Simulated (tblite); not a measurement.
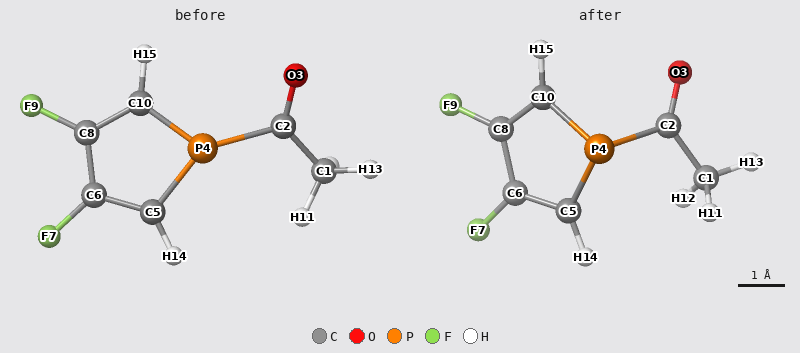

The structure of C₆H₅F₂OP before (left) and after (right) a relaxation, at one scale.

The picture is a ball-and-stick view, seen face on.

Level of theory: tblite 0.8.0, GFN2-xTB geometry optimisation, gas phase. 

### Summarise the run.

The largest move after the best rigid fit is that of H12, 1.27 Å. By element the largest moves are H 1.27 Å, F 0.92 Å, P 0.72 Å, O 0.69 Å, C 0.51 Å. Some distances before and after: P4–C10 1.710 → 1.793 Å, C6–C8 1.373 → 1.443 Å, C2–P4 1.842 → 1.887 Å, C1–C2 1.452 → 1.494 Å. Among the angles between lasting bonds that change: C2–P4–C5 140.3° → 102.4°, C2–P4–C10 126.0° → 100.5°, P4–C5–H14 114.8° → 125.3°. Among other motions, torsion angles change about C1–C2 by about 20°. The energy falls by 29.3 kcal/mol in 149 geometry steps. The run took 1.9 s on 1 thread of Arm Neoverse N1, on a shared host.
